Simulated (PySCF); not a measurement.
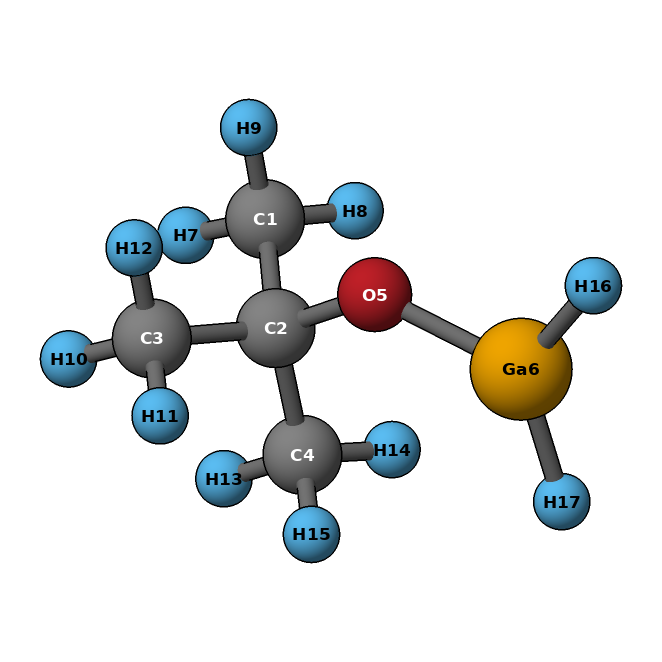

Computed geometry: PBE0-D3(BJ)/def2-SVP optimisation. No frequency run is at hand to confirm it as a minimum. Method: GIAO mPW1PW91/pcSseg-1 NMR shielding, non-relativistic, gas phase (PySCF 2.14.0). Principal shieldings σ11 ≤ σ22 ≤ σ33, span Ω = σ33 − σ11, skew κ = 3(σiso − σ22)/Ω.

Give the shielding tensors of the O atoms.

```
atom    σ11    σ22    σ33   σiso      Ω      κ
  O5  −51.9  125.4  267.1  113.5  319.0  −0.11
```

Shieldings and span in ppm.

Timing: the mPW1PW91/pcSseg-1 NMR shielding run behind this (17 atoms in its input) took 25 s of wall time on one thread (processor not recorded).
